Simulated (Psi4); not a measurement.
# Interaction calculation of C2H3BF2 (part 1 of 4)

The run: interaction calculation of C2H3BF2, SMILES FC#CF.B. Method and program: MP2/CBS, RHF (Psi4 1.11).

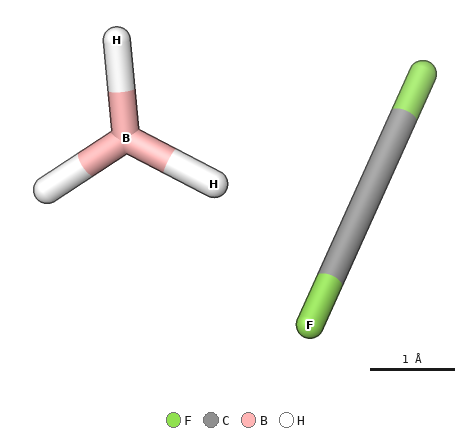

The structure as given in the input (stick view, seen at a tilt). Bond lengths as drawn: B–H 1.19 Å, C–C 1.18 Å and C–F 1.28 Å.

**Input (c2h3bf2.in)**
```
memory 1.6 GB

molecule dimer {
  0 1
  F     -0.150250     0.143100     1.857900
  C     -0.047550     0.045300     0.588300
  C      0.047550    -0.045300    -0.588300
  F      0.150250    -0.143100    -1.857900
  --
  0 1
  B      0.491840     3.139350     0.995850
  H      1.148430     3.771360     0.225210
  H     -0.458530     3.637200     1.518690
  H      0.785550     2.009410     1.243440
  symmetry c1
  no_reorient
  no_com
}

set {
  freeze_core true
}

energy("mp2/cc-pv[dt]z", bsse_type='cp')
```

Run on 1 thread of Intel Xeon @ 2.60GHz (Ice Lake), 24 GiB of memory available, shared host.

Command:
```bash
psi4 -n 1 c2h3bf2.in c2h3bf2.out
```

**Output**
```
Psi4 1.11 release

  //>>>>>>>>>>>>>>>>>>>>>>>>>>>>>>>>>>>//
  //   ManyBody Setup: N-Body Levels 2 //
  //<<<<<<<<<<<<<<<<<<<<<<<<<<<<<<<<<<<//

    Model chemistry "(auto)" (§A):          3
        Number of 1-body computations:      2 (nocp: 0, cp: 2, vmfc_compute: 0)
        Number of 2-body computations:      1 (nocp: 0, cp: 1, vmfc_compute: 0)

  //>>>>>>>>>>>>>>>>>>>>>>>>>>>>>>>>>>>//
  //          CBS Computations         //
  //<<<<<<<<<<<<<<<<<<<<<<<<<<<<<<<<<<<//

    -----------------------------------------------------------------------
                               Psi4 1.11 release

    h
    h
    h

    -----------------------------------------------------------------------

    Memory:     1.5 GiB
    Threads:    1
                ecpint, einsums, f̶o̶r̶t̶e̶, gauxc, gcp, g̶d̶m̶a̶, geometric, g̶p̶u̶_̶d̶f̶c̶c̶,
                i̶n̶t̶e̶g̶r̶a̶t̶o̶r̶x̶x̶, i̶p̶i̶, libefp, m̶d̶i̶, m̶p̶2̶d̶, m̶r̶c̶c̶, ooo,
                o̶p̶e̶n̶f̶e̶r̶m̶i̶o̶n̶p̶s̶i̶4̶, pcmsolver, p̶s̶i̶4̶f̶o̶c̶k̶c̶i̶, p̶s̶i̶x̶a̶s̶,
                p̶y̶e̶i̶n̶s̶u̶m̶s̶, r̶e̶s̶p̶, s̶i̶m̶i̶n̶t̶, s̶n̶s̶m̶p̶2̶,
                v̶2̶r̶d̶m̶_̶c̶a̶s̶s̶c̶f̶

    SCF Algorithm Type (re)set to DF.

   => Loading Basis Set <=

    Name: CC-PVTZ
    Role: ORBITAL
    Keyword: BASIS

         ---------------------------------------------------------
                                   SCF
                              RHF Reference
                        1 Threads,   1525 MiB Core
         ---------------------------------------------------------

  ==> Geometry <==

    Molecular point group: c1
    Full point group: C1

    Geometry (in Bohr), charge = 0, multiplicity = 1:

       Center              X                  Y                   Z               Mass
    ------------   -----------------  -----------------  -----------------  -----------------
      Gh(F)          -0.283931350350     0.270419808553     3.510922168488    18.998403162730
      Gh(C)          -0.089856477266     0.085604593483     1.111725879607    12.000000000000
      Gh(C)           0.089856477266    -0.085604593483    -1.111725879607    12.000000000000
      Gh(F)           0.283931350350    -0.270419808553    -3.510922168488    18.998403162730
         B            0.929442897545     5.932511711956     1.881883762037    11.009305360000
         H            2.170218174259     7.126837520507     0.425585220714     1.007825032230
         H           -0.866496120306     6.873311863515     2.869908169472     1.007825032230
         H            1.484474357853     3.797234573756     2.349761053439     1.007825032230

  Running in c1 symmetry.

  Rotational constants: A =      0.17122  B =      0.08260  C =      0.05625 [cm^-1]
  Rotational constants: A =   5133.07335  B =   2476.24889  C =   1686.31770 [MHz]
  Nuclear repulsion =    7.418825822404878

  Charge       = 0
  Multiplicity = 1
  Electrons    = 8
  Nalpha       = 4
  Nbeta        = 4

  ==> Algorithm <==

  SCF Algorithm Type is DF.
  DIIS enabled.
  MOM disabled.
  Fractional occupation disabled.
  Guess Type is SAD.
  Energy threshold   = 1.00e-08
  Density threshold  = 1.00e-08
  Integral threshold = 1.00e-12

  ==> Primary Basis <==

  Basis Set: CC-PVTZ
    Blend: CC-PVTZ
    Number of shells: 68
    Number of basis functions: 192
    Number of Cartesian functions: 220
    Spherical Harmonics?: true
    Max angular momentum: 3

   => Loading Basis Set <=

    Name: (CC-PVTZ AUX)
    Role: JKFIT
    Keyword: DF_BASIS_SCF

  ==> Integral Setup <==

  DFHelper Memory: AOs need 0.130 GiB; user supplied 1.118 GiB.
  SCF_SUBTYPE=INCORE selected. In-core MEM_DF algorithm will be used.
  Using in-core AOs.

  ==> MemDFJK: Density-Fitted J/K Matrices <==

    J tasked:                   Yes
    K tasked:                   Yes
    wK tasked:                   No
    Memory [MiB]:              1144
    Algorithm:                 Core
    Schwarz Cutoff:           1E-12
    Mask sparsity (%):       9.3641
    Fitting Condition:        1E-10

   => Auxiliary Basis Set <=

  Basis Set: (CC-PVTZ AUX)
    Blend: CC-PVTZ-JKFIT
    Number of shells: 155
    Number of basis functions: 485
    Number of Cartesian functions: 585
    Spherical Harmonics?: true
    Max angular momentum: 4

  Minimum eigenvalue in the overlap matrix is 2.9936192077E-04.
  Reciprocal condition number of the overlap matrix is 5.1654622195E-05.
    Using symmetric orthogonalization.

  ==> Pre-Iterations <==

  SCF Guess: Superposition of Atomic Densities via on-the-fly atomic UHF (no occupation information).

   -------------------------
    Irrep   Nso     Nmo
   -------------------------
     A        192     192
   -------------------------
    Total     192     192
   -------------------------

  ==> Iterations <==

                           Total Energy        Delta E     RMS |[F,P]|

   @DF-RHF iter SAD:   -25.66769212655603   -2.56677e+01   0.00000e+00
   @DF-RHF iter   1:   -26.39295274961395   -7.25261e-01   4.50557e-04 DIIS/ADIIS
   @DF-RHF iter   2:   -26.39953435304059   -6.58160e-03   1.10510e-04 DIIS/ADIIS
   @DF-RHF iter   3:   -26.40010142525323   -5.67072e-04   2.30512e-05 DIIS
   @DF-RHF iter   4:   -26.40013107042691   -2.96452e-05   4.07453e-06 DIIS
   @DF-RHF iter   5:   -26.40013192901607   -8.58589e-07   2.69322e-07 DIIS
   @DF-RHF iter   6:   -26.40013193270001   -3.68394e-09   2.44833e-08 DIIS
   @DF-RHF iter   7:   -26.40013193272675   -2.67377e-11   2.89852e-09 DIIS
  Energy and wave function converged.

  ==> Post-Iterations <==

    Orbital Energies [Eh]
    ---------------------

    Doubly Occupied:

       1A     -7.613131     2A     -0.703770     3A     -0.497875
       4A     -0.497863

    Virtual:

       5A      0.057347     6A      0.127206     7A      0.170474
       8A      0.205772     9A      0.211523    10A      0.233969
      11A      0.268097    12A      0.280063    13A      0.289503
      14A      0.332362    15A      0.346672    16A      0.353500
      17A      0.376087    18A      0.401036    19A      0.441474
      20A      0.492594    21A      0.537313    22A      0.560571
      23A      0.566585    24A      0.591131    25A      0.605111
      26A      0.717429    27A      0.719047    28A      0.725973
      29A      0.779276    30A      0.791478    31A      0.838810
      32A      0.849587    33A      0.883372    34A      0.894215
      35A      0.903398    36A      0.957115    37A      0.989954
      38A      1.019401    39A      1.058087    40A      1.088267
      41A      1.118973    42A      1.133011    43A      1.153177
      44A      1.168252    45A      1.178512    46A      1.204895
      47A      1.225380    48A      1.243343    49A      1.266671
      50A      1.312817    51A      1.359457    52A      1.466210
      53A      1.485267    54A      1.519485    55A      1.544036
      56A      1.554489    57A      1.564454    58A      1.607912
      59A      1.688211    60A      1.713333    61A      1.778448
      62A      1.940169    63A      1.954703    64A      2.028168
      65A      2.046754    66A      2.052553    67A      2.063779
      68A      2.149506    69A      2.159206    70A      2.178641
      71A      2.250735    72A      2.254511    73A      2.267663
      74A      2.354482    75A      2.460021    76A      2.582745
      77A      2.790981    78A      2.798761    79A      2.841266
      80A      2.872292    81A      2.912134    82A      2.960736
      83A      2.984876    84A      3.002306    85A      3.036223
      86A      3.056491    87A      3.076244    88A      3.093406
      89A      3.130691    90A      3.218691    91A      3.240427
      92A      3.253226    93A      3.282726    94A      3.294823
      95A      3.339888    96A      3.489658    97A      3.551440
      98A      3.556844    99A      3.584756   100A      3.595615
     101A      3.600031   102A      3.638839   103A      3.679367
     104A      3.684945   105A      3.785442   106A      3.832938
     107A      3.893560   108A      3.938423   109A      3.974412
     110A      4.044948   111A      4.052682   112A      4.073915
     113A      4.127455   114A      4.151528   115A      4.198152
     116A      4.254555   117A      4.267193   118A      4.278982
     119A      4.306336   120A      4.315490   121A      4.341130
     122A      4.375335   123A      4.460186   124A      4.488071
     125A      4.545476   126A      4.574599   127A      4.575826
     128A      4.583423   129A      4.633810   130A      4.673562
     131A      4.704255   132A      4.762364   133A      4.770912
     134A      4.893479   135A      4.938181   136A      4.940745
     137A      4.979366   138A      4.990000   139A      5.062316
     140A      5.142100   141A      5.188472   142A      5.300972
     143A      5.425143   144A      5.834856   145A      6.111892
     146A      6.136796   147A      6.257752   148A      6.291546
     149A      6.387750   150A      6.428321   151A      6.842508
     152A      6.857923   153A      7.202502   154A      8.632081
     155A      8.632267   156A      8.638018   157A      8.645233
     158A      8.783208   159A      8.785180   160A      8.926852
     161A      8.927217   162A      8.997814   163A      9.400562
     164A      9.553092   165A      9.559285   166A      9.585404
     167A      9.885320   168A      9.989187   169A     10.023047
     170A     10.500929   171A     11.327824   172A     11.588431
     173A     12.578755   174A     12.586492   175A     12.609470
     176A     12.632992   177A     13.026171   178A     13.035010
     179A     13.062180   180A     13.093823   181A     13.305608
     182A     13.455641   183A     14.354696   184A     14.409146
     185A     14.605956   186A     14.640601   187A     16.547674
     188A     16.897507   189A     30.334831   190A     51.543739
     191A     70.058987   192A     70.490444

    Final Occupation by Irrep:
              A
    DOCC [     4 ]
    NA   [     4 ]
    NB   [     4 ]

  @DF-RHF Final Energy:   -26.40013193272675

   => Energetics <=

    Nuclear Repulsion Energy =              7.4188258224048784
    One-Electron Energy =                 -49.0126404499545245
    Two-Electron Energy =                  15.1936826948228987
    Total Energy =                        -26.4001319327267510

Computation Completed

Properties will be evaluated at   0.000000,   0.000000,   0.000000 [a0]

Properties computed using the SCF density matrix

 Multipole Moments:

 ------------------------------------------------------------------------------------
     Multipole            Electronic (a.u.)      Nuclear  (a.u.)        Total (a.u.)
 ------------------------------------------------------------------------------------

 L = 1.  Multiply by 2.5417464519 to convert [e a0] to [Debye]
 Dipole X            :         -7.4359219            7.4354109           -0.0005110
 Dipole Y            :        -47.4608018           47.4599425           -0.0008593
 Dipole Z            :        -15.0548875           15.0546733           -0.0002143
 Magnitude           :                                                    0.0010225

 ------------------------------------------------------------------------------------

	total time  =          2 seconds =       0.03 minutes

  //>>>>>>>>>>>>>>>>>>>>>>>>>>>>>>>>>>>//
  //               DFMP2               //
  //<<<<<<<<<<<<<<<<<<<<<<<<<<<<<<<<<<<//

   => Loading Basis Set <=

    Name: (CC-PVTZ AUX)
    Role: RIFIT
    Keyword: DF_BASIS_MP2

	 --------------------------------------------------------
	                          DF-MP2
	      2nd-Order Density-Fitted Moller-Plesset Theory
	              RMP2 Wavefunction,   1 Threads

	 --------------------------------------------------------

   => Auxiliary Basis Set <=

  Basis Set: (CC-PVTZ AUX)
    Blend: CC-PVTZ-RI
    Number of shells: 145
    Number of basis functions: 495
    Number of Cartesian functions: 610
    Spherical Harmonics?: true
    Max angular momentum: 4

	 --------------------------------------------------------
	                 NBF =   192, NAUX =   495
	 --------------------------------------------------------
	   CLASS    FOCC     OCC    AOCC    AVIR     VIR    FVIR
	   PAIRS       1       4       3     188     188       0
	 --------------------------------------------------------

	-----------------------------------------------------------
	 ==================> DF-MP2 Energies <====================
	-----------------------------------------------------------
	 Reference Energy          =     -26.4001319327267510 [Eh]
	 Singles Energy            =      -0.0000000000000000 [Eh]
	 Same-Spin Energy          =      -0.0113525192489467 [Eh]
	 Opposite-Spin Energy      =      -0.1020409094236490 [Eh]
	 Correlation Energy        =      -0.1133934286725957 [Eh]
	 Total Energy              =     -26.5135253613993456 [Eh]
	-----------------------------------------------------------
	 ================> DF-SCS-MP2 Energies <==================
	-----------------------------------------------------------
	 SCS Same-Spin Scale       =       0.3333333333333333 [-]
	 SCS Opposite-Spin Scale   =       1.2000000000000000 [-]
	 SCS Same-Spin Energy      =      -0.0037841730829822 [Eh]
	 SCS Opposite-Spin Energy  =      -0.1224490913083787 [Eh]
	 SCS Correlation Energy    =      -0.1262332643913610 [Eh]
	 SCS Total Energy          =     -26.5263651971181105 [Eh]
	-----------------------------------------------------------

	total time  =          1 seconds =       0.02 minutes

    Psi4 run time: 0:00:02.92

    -----------------------------------------------------------------------
                               Psi4 1.11 release

    h
    h
    h

    -----------------------------------------------------------------------

    Memory:     1.5 GiB
    Threads:    1
                ecpint, einsums, f̶o̶r̶t̶e̶, gauxc, gcp, g̶d̶m̶a̶, geometric, g̶p̶u̶_̶d̶f̶c̶c̶,
                i̶n̶t̶e̶g̶r̶a̶t̶o̶r̶x̶x̶, i̶p̶i̶, libefp, m̶d̶i̶, m̶p̶2̶d̶, m̶r̶c̶c̶, ooo,
                o̶p̶e̶n̶f̶e̶r̶m̶i̶o̶n̶p̶s̶i̶4̶, pcmsolver, p̶s̶i̶4̶f̶o̶c̶k̶c̶i̶, p̶s̶i̶x̶a̶s̶,
                p̶y̶e̶i̶n̶s̶u̶m̶s̶, r̶e̶s̶p̶, s̶i̶m̶i̶n̶t̶, s̶n̶s̶m̶p̶2̶,
                v̶2̶r̶d̶m̶_̶c̶a̶s̶s̶c̶f̶

    SCF Algorithm Type (re)set to DF.

   => Loading Basis Set <=

    Name: CC-PVDZ
    Role: ORBITAL
    Keyword: BASIS

         ---------------------------------------------------------
                                   SCF
                              RHF Reference
                        1 Threads,   1525 MiB Core
         ---------------------------------------------------------

  ==> Primary Basis <==

  Basis Set: CC-PVDZ
    Blend: CC-PVDZ
    Number of shells: 39
    Number of basis functions: 85
    Number of Cartesian functions: 90
    Spherical Harmonics?: true
    Max angular momentum: 2

   => Loading Basis Set <=

    Name: (CC-PVDZ AUX)
    Role: JKFIT
    Keyword: DF_BASIS_SCF

  ==> Integral Setup <==

  DFHelper Memory: AOs need 0.024 GiB; user supplied 1.118 GiB.
  SCF_SUBTYPE=INCORE selected. In-core MEM_DF algorithm will be used.
  Using in-core AOs.

  ==> MemDFJK: Density-Fitted J/K Matrices <==
```

Timing: the Psi4 run behind this (8 atoms in its input) needed 18 s on one thread of Intel Xeon at 2.6 GHz (Ice Lake). The machine was shared with other jobs, which can slow a run.
